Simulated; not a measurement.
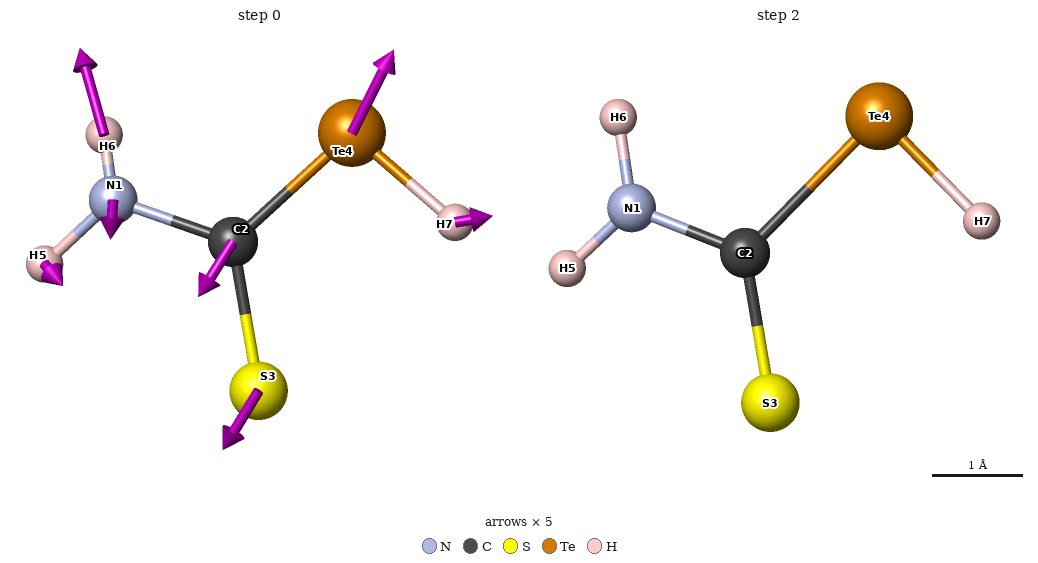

The structure of CH3NSTe before (left) and after (right) a relaxation, at one scale. The purple arrows give the displacements, magnified 5 times.

Style: ball-and-stick. Shown at a tilt.

All numbers below come from RKS BLYP-d4/def2-SVP.

Input file:
```yaml
crystal:
  periodic: [false, false, false]
  atoms:
    - {symbol: N, position_ang: [-0.549811, 0.957783, 0.663640]}
    - {symbol: C, position_ang: [0.134622, -0.182079, 0.067429]}
    - {symbol: S, position_ang: [0.330562, -1.582513, 1.005381]}
    - {symbol: Te, position_ang: [0.564806, -0.117438, -1.698322]}
    - {symbol: H, position_ang: [-1.006835, 0.857214, 1.660048]}
    - {symbol: H, position_ang: [-0.698741, 1.535516, 0.226483]}
    - {symbol: H, position_ang: [1.313079, -1.503859, -1.783973]}
basis:
  gaussian: {orbitals: def2-SVP}
hamiltonian: {xc: {name: BLYP}, dispersion: d4}
relax: {f_tol: 0.0001, max_steps: 3}
output: {forces: true}
```

Launched with:
```bash
dft run in.yaml --threads 2 --pin off --events-out ev --progress --plain --max-ram 4352MiB
```

What changed between the two?

The relaxation stopped without meeting its thresholds, so the last structure isn't shown to be converged. The input was poor on purpose: steps. Over 2 geometry steps the energy falls by 114.9 kcal/mol. The largest force component goes from 28 to 2.1 eV/Å. The largest moves after the best rigid fit, 0.21 Å, are those of Te4 and H6. Largest moves by element: Te 0.21 Å, H 0.21 Å, S 0.16 Å, C 0.15 Å, N 0.09 Å. Some distances before and after: S3–Te4 3.084 → 3.450 Å, C2–Te4 1.819 → 2.160 Å, N1–H6 0.740 → 1.033 Å, Te4–H7 1.578 → 1.679 Å. Bond angles that change, for instance: C2–Te4–H7 97.7° → 89.9°, N1–C2–Te4 118.7° → 113.4°, S3–C2–Te4 122.6° → 125.9°.

The run behind this (7 atoms in its input) lasted 1.6 s of wall time on 2 threads of AMD EPYC 9R45. The host was shared with other jobs. The program was a development build.
